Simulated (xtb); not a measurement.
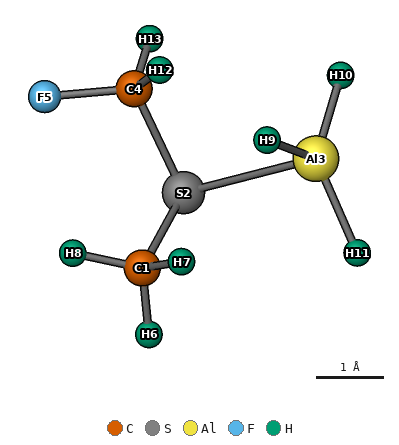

Fig. 1: The structure (ball-and-stick view, seen at a tilt; atoms are numbered from 1 in the order of the input). Sticks mark near contacts. Bond lengths as drawn: Al–H 1.56 to 1.58 Å, Al–S 2.47 Å, C–F 1.36 Å, C–H 1.09 to 1.10 Å and C–S 1.81 to 1.82 Å.

Frequency calculation of C2H8AlFS (part 1 of 2)

System: C2H8AlFS, SMILES C[S+]([AlH3-])CF.
Method: GFN2-xTB (xtb 6.7.1).

The geometry was optimised with GFN2-xTB.

### Output
```
* xtb version 6.7.1
   ID    Z sym.   atoms
    1    6 C      1, 4
    2   16 S      2
    3   13 Al     3
    4    9 F      5
    5    1 H      6-13

           -------------------------------------------------
          |                Calculation Setup                |
           -------------------------------------------------

          program call               : xtb geom.xyz --hess -I detailed.inp --gfn 2
          coordinate file            : geom.xyz
          omp threads                :                     1

           -------------------------------------------------
          |                 G F N 2 - x T B                 |
           -------------------------------------------------

      * Hamiltonian:
        H0-scaling (s, p, d)           1.850000    2.230000    2.230000
        zeta-weighting                 0.500000
      * Dispersion:
        s8                             2.700000
        a1                             0.520000
        a2                             5.000000
        s9                             5.000000
      * Repulsion:
        kExp                           1.500000    1.000000
        rExp                           1.000000
      * Coulomb:
        alpha                          2.000000
        third order                    shell-resolved
        anisotropic                    true
        a3                             3.000000
        a5                             4.000000
        cn-shift                       1.200000
        cn-exp                         4.000000
        max-rad                        5.000000

          ...................................................
          :                      SETUP                      :
          :.................................................:
          :  # basis functions                  40          :
          :  # atomic orbitals                  38          :
          :  # shells                           20          :
          :  # electrons                        32          :
          :  max. iterations                   250          :
          :  Hamiltonian                  GFN2-xTB          :
          :  restarted?                      false          :
          :  GBSA solvation                  false          :
          :  PC potential                    false          :
          :  electronic temp.          300.0000000     K    :
          :  accuracy                    1.0000000          :
          :  -> integral cutoff          0.2500000E+02      :
          :  -> integral neglect         0.1000000E-07      :
          :  -> SCF convergence          0.1000000E-05 Eh   :
          :  -> wf. convergence          0.1000000E-03 e    :
          :  Broyden damping             0.4000000          :
          :  net charge                          0          :
          :  unpaired electrons                  0          :
          ...................................................

 iter      E             dE          RMSdq      gap      omega  full diag
   1    -17.3977455 -0.173977E+02  0.125E+01    4.19       0.0  T
   2    -17.5177964 -0.120051E+00  0.109E+01    4.68       1.0  T
   3    -17.5360117 -0.182153E-01  0.517E+00    4.59       1.0  T
   4    -17.5393796 -0.336786E-02  0.163E+00    3.86       1.0  T
   5    -17.5413660 -0.198646E-02  0.314E-01    4.07       1.0  T
   6    -17.5418468 -0.480763E-03  0.202E-01    4.16       1.0  T
   7    -17.5418788 -0.320324E-04  0.745E-02    4.21       1.0  T
   8    -17.5418871 -0.823208E-05  0.298E-02    4.22       1.0  T
   9    -17.5418874 -0.350369E-06  0.908E-03    4.21       3.1  T
  10    -17.5418878 -0.378667E-06  0.472E-03    4.21       5.9  T
  11    -17.5418878 -0.234916E-07  0.112E-03    4.21      24.7  T
  12    -17.5418878 -0.145876E-08  0.395E-04    4.21      70.2  T
  13    -17.5418878 -0.712213E-10  0.163E-04    4.21     170.0  T

   *** convergence criteria satisfied after 13 iterations ***

         #    Occupation            Energy/Eh            Energy/eV
      -------------------------------------------------------------
         1        2.0000           -0.8532470             -23.2180
       ...           ...                  ...                  ...
        10        2.0000           -0.5140668             -13.9885
        11        2.0000           -0.5046836             -13.7331
        12        2.0000           -0.4908345             -13.3563
        13        2.0000           -0.4790169             -13.0347
        14        2.0000           -0.4230043             -11.5105
        15        2.0000           -0.4076886             -11.0938
        16        2.0000           -0.4049287             -11.0187 (HOMO)
        17                         -0.2501591              -6.8072 (LUMO)
        18                         -0.2021820              -5.5017
        19                         -0.1818013              -4.9471
        20                         -0.1759286              -4.7873
        21                         -0.1748238              -4.7572
       ...                                ...                  ...
        38                          0.9208566              25.0578
      -------------------------------------------------------------
                  HL-Gap            0.1547696 Eh            4.2115 eV
             Fermi-level           -0.3275439 Eh           -8.9129 eV

 SCC (total)                   0 d,  0 h,  0 min,  0.015 sec
 SCC setup                      ...        0 min,  0.000 sec (  0.828%)
 Dispersion                     ...        0 min,  0.000 sec (  0.521%)
 classical contributions        ...        0 min,  0.000 sec (  0.173%)
 integral evaluation            ...        0 min,  0.002 sec ( 14.816%)
 iterations                     ...        0 min,  0.008 sec ( 54.011%)
 molecular gradient             ...        0 min,  0.004 sec ( 28.417%)
 printout                       ...        0 min,  0.000 sec (  1.130%)

         :::::::::::::::::::::::::::::::::::::::::::::::::::::
         ::                     SUMMARY                     ::
         :::::::::::::::::::::::::::::::::::::::::::::::::::::
         :: total energy             -17.415716756165 Eh    ::
         :: gradient norm              0.000053553638 Eh/a0 ::
         :: HOMO-LUMO gap              4.211495662592 eV    ::
         ::.................................................::
         :: SCC energy               -17.541873148946 Eh    ::
         :: -> isotropic ES            0.043927231674 Eh    ::
         :: -> anisotropic ES          0.007067457718 Eh    ::
         :: -> anisotropic XC         -0.010442028807 Eh    ::
         :: -> dispersion             -0.009420150458 Eh    ::
         :: repulsion energy           0.126156392781 Eh    ::
         :: add. restraining           0.000000000000 Eh    ::
         :: total charge               0.000000000000 e     ::
         :::::::::::::::::::::::::::::::::::::::::::::::::::::

           -------------------------------------------------
          |                Numerical Hessian                |
           -------------------------------------------------
step length          :   0.00500
SCC accuracy         :   0.30000
Hessian scale factor :   1.00000
frozen atoms in %    :   0.00000    0
RMS gradient         :   0.00005
estimated CPU  time      0.01 min

writing file <hessian>.

 projected vibrational frequencies (cm⁻¹)
eigval :       -0.00    -0.00     0.00     0.00     0.00     0.00
eigval :       58.38    85.13   112.11   145.90   223.32   233.14
eigval :      265.83   381.18   477.85   492.63   685.82   724.56
eigval :      745.58   781.50   785.77   861.06   949.63   969.64
eigval :     1052.14  1174.98  1235.21  1313.83  1378.74  1410.71
eigval :     1430.79  1619.75  1675.56  1711.15  2890.24  2947.38
eigval :     2981.61  3045.08  3057.39
           -------------------------------------------------
          |                Property Printout                |
           -------------------------------------------------

    * Orbital Energies and Occupations

         #    Occupation            Energy/Eh            Energy/eV
      -------------------------------------------------------------
         1        2.0000           -0.8532467             -23.2180
       ...           ...                  ...                  ...
         4        2.0000           -0.6343644             -17.2619
         5        2.0000           -0.5867104             -15.9652
         6        2.0000           -0.5853807             -15.9290
         7        2.0000           -0.5720650             -15.5667
         8        2.0000           -0.5369229             -14.6104
         9        2.0000           -0.5244698             -14.2716
        10        2.0000           -0.5140668             -13.9885
        11        2.0000           -0.5046832             -13.7331
        12        2.0000           -0.4908343             -13.3563
        13        2.0000           -0.4790167             -13.0347
        14        2.0000           -0.4230041             -11.5105
        15        2.0000           -0.4076882             -11.0938
        16        2.0000           -0.4049284             -11.0187 (HOMO)
        17                         -0.2501590              -6.8072 (LUMO)
        18                         -0.2021817              -5.5016
        19                         -0.1818010              -4.9471
        20                         -0.1759278              -4.7872
        21                         -0.1748232              -4.7572
        22                         -0.0974558              -2.6519
        23                         -0.0887518              -2.4151
        24                         -0.0466716              -1.2700
        25                         -0.0171418              -0.4665
        26                         -0.0024589              -0.0669
        27                          0.0259867               0.7071
       ...                                ...                  ...
        38                          0.9208571              25.0578
      -------------------------------------------------------------
                  HL-Gap            0.1547694 Eh            4.2115 eV
             Fermi-level           -0.3275437 Eh           -8.9129 eV

     #   Z          covCN         q      C6AA      α(0)
     1   6 C        3.750    -0.072    21.947     6.681
     2  16 S        2.745    -0.068   143.867    20.187
     3  13 Al       3.429     0.365    93.435    19.697
     4   6 C        3.610     0.133    18.888     6.276
     5   9 F        0.803    -0.216    11.398     3.988
     6   1 H        0.925     0.086     1.920     2.167
     7   1 H        0.924     0.089     1.884     2.147
     8   1 H        0.925     0.088     1.895     2.153
     9   1 H        0.873    -0.213    11.881     5.397
    10   1 H        0.876    -0.189    10.059     4.966
    11   1 H        0.878    -0.183     9.658     4.865
    12   1 H        0.924     0.090     1.874     2.141
    13   1 H        0.924     0.088     1.900     2.156

 Mol. C6AA /au·bohr⁶  :       2511.813634
 Mol. C8AA /au·bohr⁸  :      87063.482933
 Mol. α(0) /au        :         82.820739

Wiberg/Mayer (AO) data.
largest (>0.10) Wiberg bond orders for each atom

 ---------------------------------------------------------------------------
     #   Z sym  total        # sym  WBO       # sym  WBO       # sym  WBO
```

Time and hardware: the xtb run behind this (13 atoms in its input) took 0.75 s (wall time) on one thread of Intel Xeon at 2.7 GHz. Command: `xtb geom.xyz --hess -I detailed.inp --gfn 2 > xtb.out 2> xtb.err`. The host was shared with other jobs, which can slow a run.
